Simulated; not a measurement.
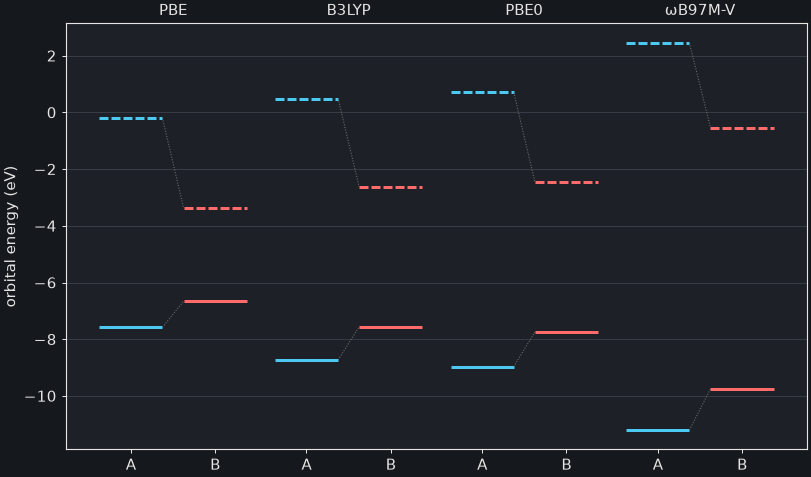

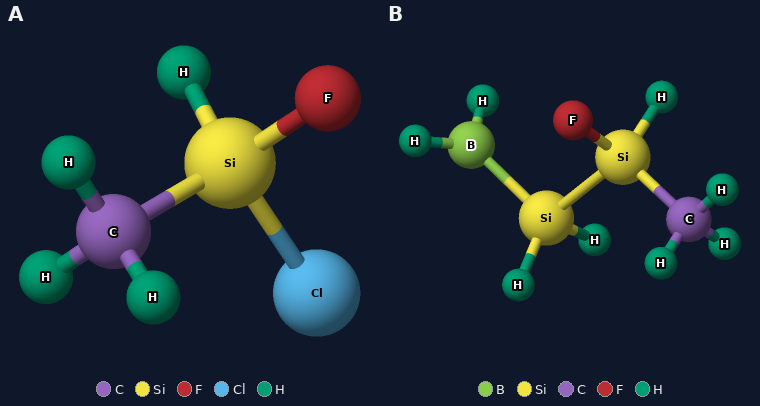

One change: A, CH₄ClFSi (SMILES C[Si@@H](F)Cl), becomes B, CH₈BFSi₂ (SMILES B[SiH2][Si@H](C)F). Cl on Si is replaced by BSiH₄ (bound through Si). HOMO (solid) and LUMO (dashed) computed in def2-TZVPP at PBE0-D4/def2-TZVP geometries, both minima by their frequencies, gas phase. Empty levels above zero depend strongly on the basis.

Q: What does the change do to HOMO and LUMO?

A: PBE: the HOMO rises by 0.92 eV, the LUMO falls by 3.17 eV, and the separation goes from 7.38 to 3.29 eV. B3LYP: the HOMO rises by 1.17 eV, the LUMO falls by 3.11 eV, and the separation goes from 9.22 to 4.93 eV. PBE0: the HOMO rises by 1.22 eV, the LUMO falls by 3.15 eV, and the separation goes from 9.67 to 5.31 eV. ωB97M-V: the HOMO rises by 1.45 eV, the LUMO falls by 2.99 eV, and the separation goes from 13.66 to 9.22 eV.

Q: Do the functionals agree on the effect?

A: They agree on the direction for both levels; the HOMO shift lies between 0.92 and 1.45 eV and the LUMO shift between −3.17 and −2.99 eV, while the separations themselves differ by up to 6.3 eV between functionals.

Known limits of this run: one conformer of each flexible molecule.
